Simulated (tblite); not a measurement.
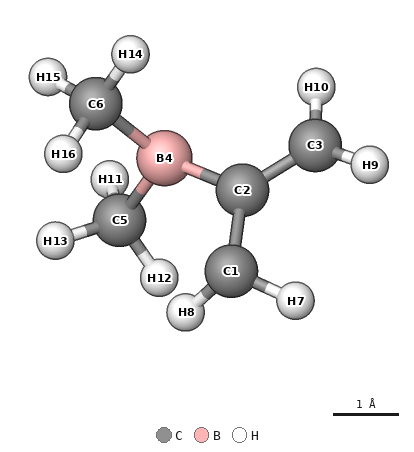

Starting structure of C5H10B (multiplicity 2). The picture is a ball-and-stick view, seen at a tilt.

Method: GFN2-xTB geometry optimisation, gas phase (tblite).

```xyz
16

C     1.3852   -0.7018    1.2607
C     1.0476   -0.0328   -0.0433
C     1.9803    0.3844   -0.8870
B    -0.4719    0.1724   -0.4075
C    -1.4961   -1.0592   -0.4185
C    -1.0927    1.4831    0.2795
H     2.3537   -1.2067    1.1278
H     0.5437   -1.4204    1.4543
H     3.0244    0.2669   -0.6795
H     1.6205    0.8625   -1.8146
H    -2.1111   -0.9263   -1.3497
H    -0.9808   -2.0435   -0.4261
H    -2.1435   -0.9630    0.5024
H    -0.4058    2.3488    0.1144
H    -2.0985    1.6382   -0.1015
H    -1.1626    1.2064    1.3773
```

### Predict the outcome.

The largest moves after the best rigid fit, 0.61 Å, are those of H10 and H16. Largest moves by element: H 0.61 Å, C 0.58 Å, B 0.39 Å. Near-neighbour distances that change, for instance: C1–C2 1.504 → 1.383 Å, C2–C3 1.325 → 1.383 Å, C1–H8 1.123 → 1.075 Å, C5–H13 1.130 → 1.088 Å. Among the angles between lasting bonds that change: C2–C1–H8 105.4° → 121.4°, C2–C1–H7 107.3° → 121.4°, C5–B4–C6 112.6° → 120.5°. Over 108 geometry steps the energy falls by 139.2 kJ/mol. The run took 0.29 s on 1 thread of AMD EPYC 9B45 (shared host).

Step by step:

```json
{"step": "0", "E − E(0), kJ/mol": "0.00"}
{"step": "1", "E − E(0), kJ/mol": "-47.52"}
{"step": "2", "E − E(0), kJ/mol": "-88.82"}
{"step": "3", "E − E(0), kJ/mol": "-102.48"}
{"step": "4", "E − E(0), kJ/mol": "-110.35"}
{"step": "5", "E − E(0), kJ/mol": "-116.88"}
{"step": "6", "E − E(0), kJ/mol": "-121.49"}
{"step": "7", "E − E(0), kJ/mol": "-124.54"}
{"step": "8", "E − E(0), kJ/mol": "-125.97"}
{"step": "9", "E − E(0), kJ/mol": "-127.39"}
{"step": "10", "E − E(0), kJ/mol": "-128.62"}
{"step": "15", "E − E(0), kJ/mol": "-132.27"}
{"step": "20", "E − E(0), kJ/mol": "-134.61"}
{"step": "25", "E − E(0), kJ/mol": "-135.76"}
{"step": "31", "E − E(0), kJ/mol": "-137.24"}
{"step": "36", "E − E(0), kJ/mol": "-137.65"}
{"step": "41", "E − E(0), kJ/mol": "-137.80"}
{"step": "46", "E − E(0), kJ/mol": "-137.91"}
{"step": "51", "E − E(0), kJ/mol": "-137.95"}
{"step": "56", "E − E(0), kJ/mol": "-138.02"}
{"step": "62", "E − E(0), kJ/mol": "-138.17"}
{"step": "67", "E − E(0), kJ/mol": "-138.33"}
{"step": "72", "E − E(0), kJ/mol": "-138.68"}
{"step": "77", "E − E(0), kJ/mol": "-138.86"}
{"step": "82", "E − E(0), kJ/mol": "-138.95"}
{"step": "87", "E − E(0), kJ/mol": "-139.06"}
{"step": "93", "E − E(0), kJ/mol": "-139.17"}
{"step": "98", "E − E(0), kJ/mol": "-139.19"}
{"step": "103", "E − E(0), kJ/mol": "-139.20"}
{"step": "108", "E − E(0), kJ/mol": "-139.21"}
```

The structure at the end:

```xyz
16

C     1.4817   -1.1518    0.9041
C     1.0022   -0.1810    0.0435
C     1.8852    0.5405   -0.7383
B    -0.5459    0.0944   -0.0332
C    -1.5451   -1.0908   -0.3125
C    -1.0838    1.5595    0.1794
H     2.5386   -1.3263    1.0210
H     0.8183   -1.7340    1.5181
H     2.9417    0.3285   -0.7323
H     1.5451    1.3077   -1.4103
H    -1.8108   -1.0745   -1.3706
H    -1.1291   -2.0750   -0.1119
H    -2.4812   -0.9932    0.2342
H    -0.4553    2.3106   -0.2943
H    -2.1080    1.7082   -0.1545
H    -1.0615    1.7862    1.2462
```

The end point in the same view:

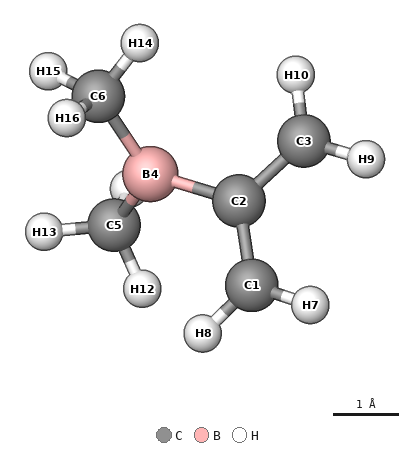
